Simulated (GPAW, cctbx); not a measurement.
# Spherical atoms fitted to a bonded crystal: OsO₂

OsO₂, tetragonal, space group P4₂/mnm (No. 136), with a = 4.500 Å and c = 3.197 Å. X-ray intensities were simulated from a PBE density from GPAW (a 550 eV cutoff and 4 × 4 × 6 k-points), with known thermal motion and noise (60,000 counts for the strongest reflection, and 0.5 % on top), and then refined in cctbx with spherical atoms, as is usual. The goodness of fit tells how far the misfit exceeds the noise, for three ranges of the data; d is the spacing of the reflecting planes.

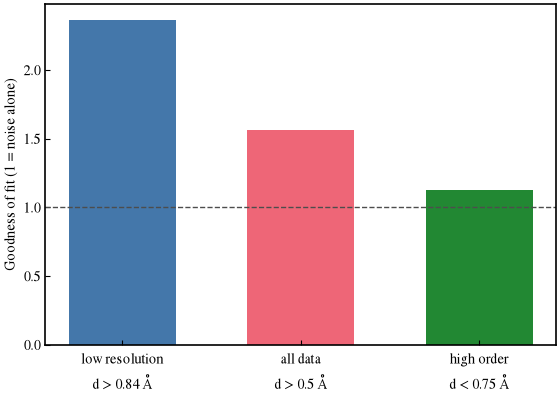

With the low-resolution data alone the goodness of fit is 2.4, with the high-order data 1.1. Electrons moved by bonding scatter mostly to low angles, and spherical atoms can't follow them there. In all three fits the displacement parameters stay within 5 % or three standard uncertainties of the true ones.

| data | unique reflections | goodness of fit | R1 (%) |
| --- | --- | --- | --- |
| low resolution | 42 | 2.36 | 0.33 |
| all data | 167 | 1.57 | 0.29 |
| high order | 110 | 1.12 | 0.26 |

Run times and hardware (OsO2), on shared hosts:

| program | run | level | atoms | k-mesh | cutoff | hardware | runs | wall time |
| --- | --- | --- | --- | --- | --- | --- | --- | --- |
| GPAW | SCF and density | PBE | 6 | 6×4×4 | 550 eV | 4 MPI ranks of Intel Xeon 6975P-C (Granite Rapids) | 1 | 12 s |
| cctbx | simulated reflections | – | – | – | – | 1 thread of Intel Xeon 6975P-C (Granite Rapids) | 1 | 0.2 s |
| cctbx | refinement | – | – | – | – | 1 thread of Intel Xeon 6975P-C (Granite Rapids) | 3 | 0.4 to 0.5 s each |

Each time is that of one step. Some steps read the files of earlier runs, which need not all be listed here.
